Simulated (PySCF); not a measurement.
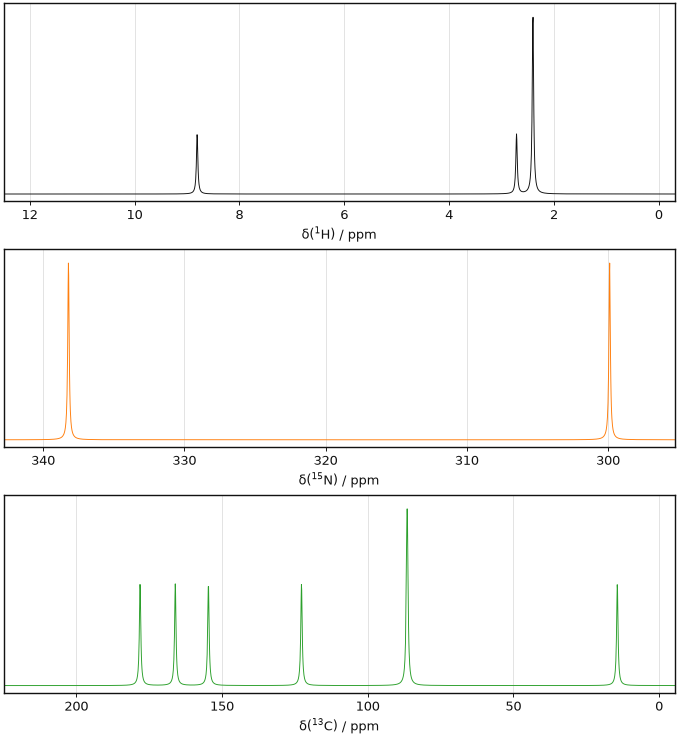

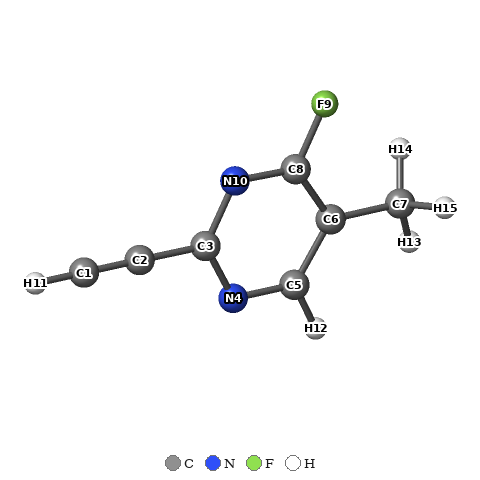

Spectrum and numbered structure of C₇H₅FN₂, SMILES C#Cc1ncc(C)c(F)n1. GIAO shifts, PBE0/pcSseg-1 in PySCF, at a GFN2-xTB geometry (no frequency check), against TMS for ¹H, NH₃ for ¹⁵N and TMS for ¹³C computed at the same level (¹⁵N: a single molecule, while the usual scales start at liquid NH₃ or nitromethane; multiply bonded nitrogen can come out tens of ppm too deshielded). Gas phase, fully decoupled, line heights follow the number of nuclei, widths are arbitrary (no quadrupolar broadening); values of one conformer, averaged over methyl-type rotors and exact or near symmetry.

Which atoms give which ¹H line?

Answer.
```csv
δ (ppm),nuclei,atoms
8.81,1,H12
2.71,1,H11
2.40,3,"H13, H14, H15"
```

Which atoms give which ¹⁵N line?

Answer.
```csv
δ (ppm),nuclei,atoms
338.2,1,N4
299.9,1,N10
```

Assign the ¹³C signals to the numbered atoms.

Answer.
| δ (ppm) | nuclei | atoms |
| --- | --- | --- |
| 178.1 | 1 | C8 |
| 166.0 | 1 | C5 |
| 154.7 | 1 | C3 |
| 122.7 | 1 | C6 |
| 86.6 | 1 | C2 |
| 86.4 | 1 | C1 |
| 14.3 | 1 | C7 |

The order of signals that lie close, as those under 2 ppm apart, is within the error of the method.

Known limits of this run: the tight-binding geometry is rougher than a DFT one and adds to the error.

The PBE0/pcSseg-1 NMR shielding run behind this (15 atoms in its input) took 35 s of wall time on one thread of Arm Neoverse V1, with a peak memory of 0.83 GiB. The host was shared with other jobs.
